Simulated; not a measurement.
## Single-point calculation, with input and output: Ba

The run: single-point calculation of Ba (1 atom in the cell). Method and program: DFT, PBE, PAW with the program's default frozen-core files, scalar-relativistic, no spin polarisation.

Its volume is 0.49 times that of the source entry. It belongs to a series of runs on one base structure; here: volume scaled by 0.489, to set the pressure. Figures and captions count atoms from 1; the log counts them from 0 in places.

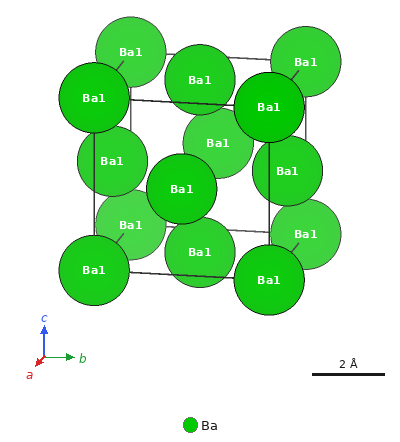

The structure (spheres-only view of the cell 4 times as large as that of the calculation, set on its symmetry axes, seen slightly off an axis; atoms are numbered from 1 in the order of the input). An atom can appear more than once, as a periodic image.

Results in brief:

| quantity | value |
| --- | --- |
| outcome | converged |
| space group (tolerance 0.01 Å) | Fm-3m (225) |
| electrons treated | 10 |
| free energy | −5948.6164 eV |
| Fermi energy | 13.313 eV |
| pressure | 13.72 GPa |
| largest force (length of the vector) | under 0.001 eV/Å |
| hardware | 1 thread of Arm Neoverse V2, 112 GiB of memory available, shared host |
| wall time | 1.7 s |
| peak memory | 0.29 GiB |

Remarks:

The cell is under a pressure of 13.7 GPa at this level, so it is not at its equilibrium volume.

The input:
```yaml
crystal:
  lattice:
    - [0.0, 2.4955382789, 2.4955382789]
    - [2.4955382789, 0.0, 2.4955382789]
    - [2.4955382789, 2.4955382789, 0.0]
  atoms:
    - { symbol: Ba, position: [0.0, 0.0, 0.0] }
kpoints:
  mp_grid: { grid: [13, 13, 13] }
scf:
  occupations: { method: fermi_dirac, width: 0.05 }
hamiltonian:
  xc: pbe
  pseudopotentials: { kind: paw }
output:
  forces: true
  stress: true
  eigenvalues: true
  write_density: true
  write_potential: true
  elf: true
  volumetric_format: npy
```

Launched with:
```bash
dft run input.yaml --threads 1 --pin off --max-ram 3584MiB --backend cpu --events-out ev --progress --plain --runs-dir out
```

Output:
```
Engine: dft, aarch64-unknown-linux-gnu
Pseudopotentials: kind: paw
Pseudopotential: Ba, paw, valence charge 10, recommended cutoff 420 eV (normal), Ba.paw
Functional definition: PBE
  parameter kappa = 0.804
  parameter beta = 0.06672455060314922
  exchange = pbe_x(kappa = kappa, mu = beta*pi^2/3)
  correlation = pbe_c(beta = beta)
Crystal: 1 atoms, lattice volume = 31.083 Å³
Basis set: ecut = 420 eV, 609 PW (Γ), exchange–correlation on 48×48×48 points (8 copies of the dense FFT grid, shifted against one another)
Bands: 9, of which v1, the nominal top of the filled ones, is band 5 counted from 1 (4 counted from 0)
Symmetry: 48 space group operations
Space group: Fm-3m (ITA 225), of the structure as read, at distance tolerance 3.1e-5 Å
k-points: 84 of 2197
Non-local potential: Ba, projectors of the file, l = 0: 3, l = 1: 2, l = 2: 2, l = 3: 2
PAW form: soft (Blöchl's): semilocal exchange-correlation on the pseudo side does not see the compensation charge
PAW one-centre angular grid: Ba, 194 points (default); XC on 64 Gauss nodes
Initial density: superposition of atomic densities (neutral atoms: chi_scale 0, normalization atom), corrected by the library's trained network
Initial wavefunctions: pseudopotential atomic-orbital guess
Functional: x = pbe(κ = 0.804, μ = 0.2195149727645171), c = pbe(β = 0.06672455060314922)
SCF iter   1: F=—  HF=-5948.616243 eV  |F-HF|=—  |Δ(HF+E_count)|=         —  Δρ=1.89e-3  dr2=1.34e-3  ethr=1.77e-3  ⟨swp⟩=7.6  Hψ=7290  notcnv=0
preconditioner: auto → none  [metal: Δε(μ)=0.062 eV  Ē_g=13.496 eV  σ=0.050 eV  W_gap=0.29  n_scr=8 (ndim 8)  ℏωp=18.8 eV  f_vac=0.000  D(μ)=1.46/eV (n_scr^D=14)  sad-step TF]
SCF iter   2: F=—  HF=-5948.616377 eV  |F-HF|=—  |Δ(HF+E_count)|=   1.35e-4  Δρ=1.06e-3  dr2=4.49e-4  ethr=1.34e-5  ⟨swp⟩=2.3  Hψ=1778  notcnv=0
SCF iter   3: F=—  HF=-5948.616417 eV  |F-HF|=—  |Δ(HF+E_count)|=   4.00e-5  Δρ=3.63e-4  dr2=4.63e-5  ethr=4.49e-6  ⟨swp⟩=2.7  Hψ=1205  notcnv=0
SCF iter   4: F=—  HF=-5948.616426 eV  |F-HF|=—  |Δ(HF+E_count)|=   8.97e-6  Δρ=1.66e-4  dr2=1.32e-5  ethr=4.63e-7  ⟨swp⟩=1.0  Hψ=761  notcnv=0
SCF iter   5: F=—  HF=-5948.616421 eV  |F-HF|=—  |Δ(HF+E_count)|=   5.12e-6  Δρ=5.49e-5  dr2=1.42e-6  ethr=1.32e-7  ⟨swp⟩=2.0  Hψ=1171  notcnv=0
SCF iter   6: F=-5948.616420 eV  HF=-5948.616421 eV  |F-HF|=5.99e-8  |Δ(HF+E_count)|=   5.30e-7  Δρ=1.38e-5  dr2=8.81e-8  ethr=1.00e-9  ⟨swp⟩=7.0  Hψ=5137  notcnv=0
SCF 1 converged in 6 iterations: F = -5948.616420 eV  dr2 = 8.81e-8
  greatest PAW one-centre occupation: 0.957 electrons in one spin orbital (limit 2), on the Ba atom at site 0 (counted from 0), in its partial waves of l = 0
SCF converged after 6 iterations
Free energy (F): -5948.616420 eV
Harris-Foulkes:  -5948.616421 eV  (|F-HF|=5.99e-8)
Internal energy: -5948.604592 eV  (E = F + TS)
E sigma→0 (E₀):  -5948.610506 eV
Entropy (-TS):   -0.011828 eV (-11.828 meV/atom)
Fermi energy:    13.312729 eV
--- Per-component energies (eV) ---
  E_band       = -3.995860
  E_kinetic    = 174.184269
  E_local      = -185.177746  (includes V_loc(G=0)·N_el)
  E_nonlocal   = 58.750849
  E_hartree    = 61.642012
  E_xc         = -170.088018
  E_vxc        = -138.749944  (∫ρ·V_xc dr)
  E_paw        = -5226.531708  (= ΣΔE_a)
  E_vpaw       = -36.282990  (= ΣTr[D̂ρ^β])
  E_aug_tail   = -0.000002  (compensation charges beyond the density's cutoff)
  E_ewald      = -661.384249
  E_smearing   = -0.011828  (= −TS)
  E_closure    = 0.000000  (closes the sum)
  Σ components = -5948.616420   (vs F -5948.616420, Δ=0.00e0)
--- Forces (eV/Å), atoms counted from 1 ---
  atom   1  Ba     0.00000000     0.00000000     0.00000000
  max |Σ_I F_I| component: 3.18e-32 eV/Å
--- Stress (GPa, compression-positive) ---
       13.719975       0.000000       0.000000
       -0.000000      13.719975      -0.000000
        0.000000       0.000000      13.719975
  P = ⅓ Tr σ = 13.7200 GPa (137.200 kbar)
--- Band table (eV; the first three rows and the last of 84) ---
  k-point 0: bands = ["-15.1937", "1.3627", "1.3627", "1.3627", "11.3961", "15.7607", "15.7607", "15.7607", "17.6885"]
  k-point 1: bands = ["-15.1613", "1.1288", "1.3382", "1.3382", "11.6677", "15.3901", "15.8566", "15.8566", "18.1959"]
  k-point 2: bands = ["-15.0698", "0.5308", "1.2714", "1.2714", "12.2714", "14.9650", "16.0557", "16.0557", "18.1543"]
  k-point 83: bands = ["-14.3685", "-0.9266", "-0.6689", "0.1174", "12.9939", "14.6518", "15.3515", "16.9576", "20.2184"]
```

File rho_z.tsv:
```
# z_ang	rho[e/angstrom^3]
# format = dft-planar-average/11
# lattice	0.000000000	2.495538279	2.495538279
# lattice	2.495538279	0.000000000	2.495538279
# lattice	2.495538279	2.495538279	0.000000000
# sites	1
# site	56	0.000000000	0.000000000	0.000000000
0.000000	4.871006e-1
0.147051	4.864194e-1
0.294102	4.827643e-1
0.441153	4.712505e-1
0.588204	4.452453e-1
0.735255	4.008656e-1
0.882306	3.413128e-1
1.029357	2.764131e-1
1.176408	2.173726e-1
1.323459	1.715194e-1
1.470510	1.408300e-1
1.617561	1.238486e-1
1.764612	1.184827e-1
1.911663	1.238486e-1
2.058714	1.408300e-1
2.205765	1.715194e-1
2.352816	2.173726e-1
2.499867	2.764131e-1
2.646918	3.413128e-1
2.793969	4.008656e-1
2.941020	4.452453e-1
3.088071	4.712505e-1
3.235122	4.827643e-1
3.382173	4.864194e-1
```

File v_z.tsv:
```
# z_ang	v_es[eV]	v_tot[eV]
# format = dft-planar-average/11
# xc	pbe
# density_cutoff_ev	1680
# datasets	Ba=:simpson_from_first_knot:soft
# lattice	0.000000000	2.495538279	2.495538279
# lattice	2.495538279	0.000000000	2.495538279
# lattice	2.495538279	2.495538279	0.000000000
# sites	1
# site	56	0.000000000	0.000000000	0.000000000
0.000000	-7.865331e-1	-1.349203e1
0.147051	-5.751129e-1	-1.320353e1
0.294102	4.741989e-2	-1.235228e1
0.441153	1.050087e0	-1.097692e1
0.588204	2.389138e0	-9.143085e0
0.735255	4.008799e0	-6.945255e0
0.882306	5.826059e0	-4.514769e0
1.029357	7.707190e0	-2.030975e0
1.176408	9.458955e0	2.877429e-1
1.323459	1.087271e1	2.206360e0
1.470510	1.181934e1	3.555945e0
1.617561	1.232227e1	4.328937e0
1.764612	1.247795e1	4.583505e0
1.911663	1.232227e1	4.328937e0
2.058714	1.181934e1	3.555945e0
2.205765	1.087271e1	2.206360e0
2.352816	9.458955e0	2.877429e-1
2.499867	7.707190e0	-2.030975e0
2.646918	5.826059e0	-4.514769e0
2.793969	4.008799e0	-6.945255e0
2.941020	2.389138e0	-9.143085e0
3.088071	1.050087e0	-1.097692e1
3.235122	4.741989e-2	-1.235228e1
3.382173	-5.751129e-1	-1.320353e1
```

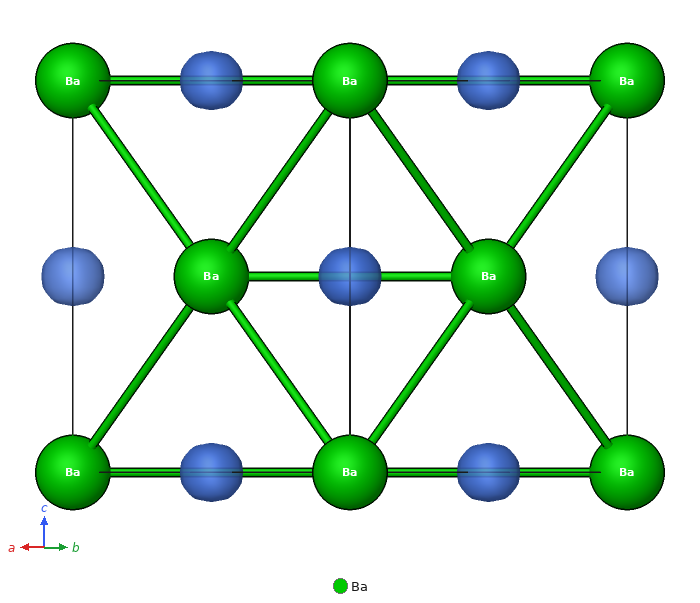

Isosurface of the electron localisation function at 0.45 (blue), seen along [110]. Only the valence region is drawn (cores and ρ < 0.01 e/Å³ removed). Sticks mark near contacts. The outline is the cell set on symmetry axes. Along the contacts the grid gives the following. Ba–Ba (3.53 Å): the ELF is about 0.10 at the midpoint; no shared electron pair. In a PAW calculation such maps are meaningful between the atoms, not at the nuclei.

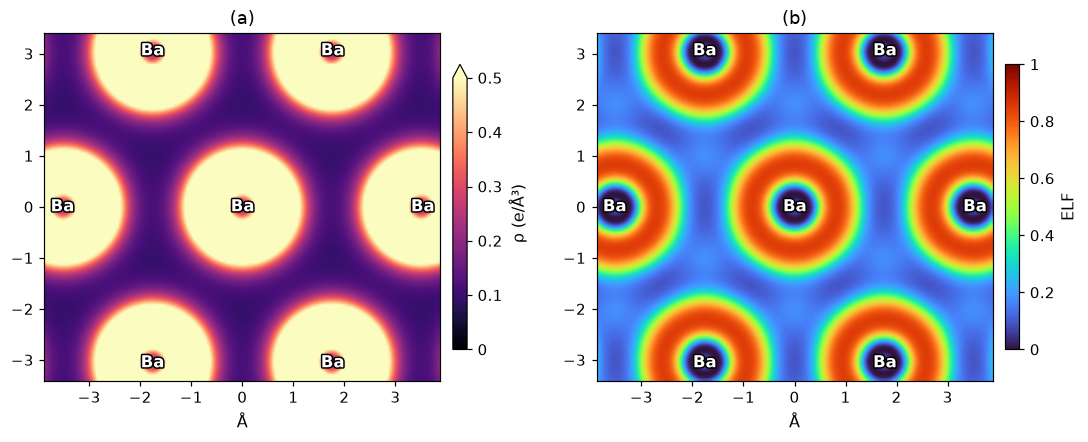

(a) valence pseudo-density; (b) electron localisation function on the (111) plane of the conventional cell. Atoms in the plane: Ba. Ba–Ba (3.53 Å): the density is about 0.12 e/Å³ at the midpoint; the ELF is about 0.10 at the midpoint (no shared electron pair). Away from the nuclei the density in this plane falls to 0.09 e/Å³ at its lowest. The strong features right at Ba lie inside the PAW spheres (semicore, d or f shells) and say nothing about bonding.

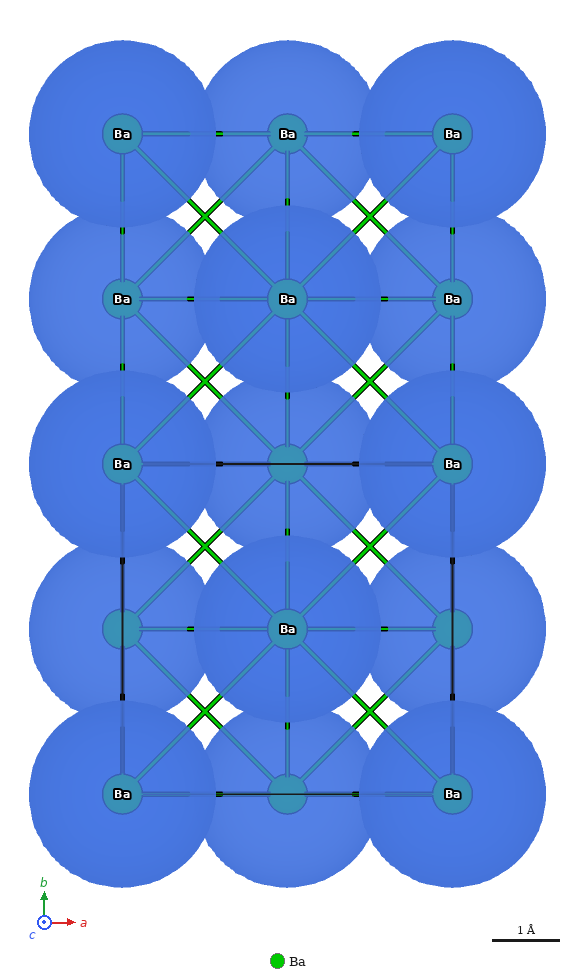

Isosurface of the valence pseudo-density at 0.2 e/Å³ (blue), seen along the c axis. Sticks mark near contacts. The outline is the cell set on symmetry axes. At this value the density breaks into separate islands; it holds about 75 % of the electrons treated as valence (semicore included). It is pinched off along the Ba–Ba (3.53 Å) contacts. On the grid the lowest density along these lines, outside the cores, is 0.12 e/Å³ (Ba–Ba, 3.53 Å).
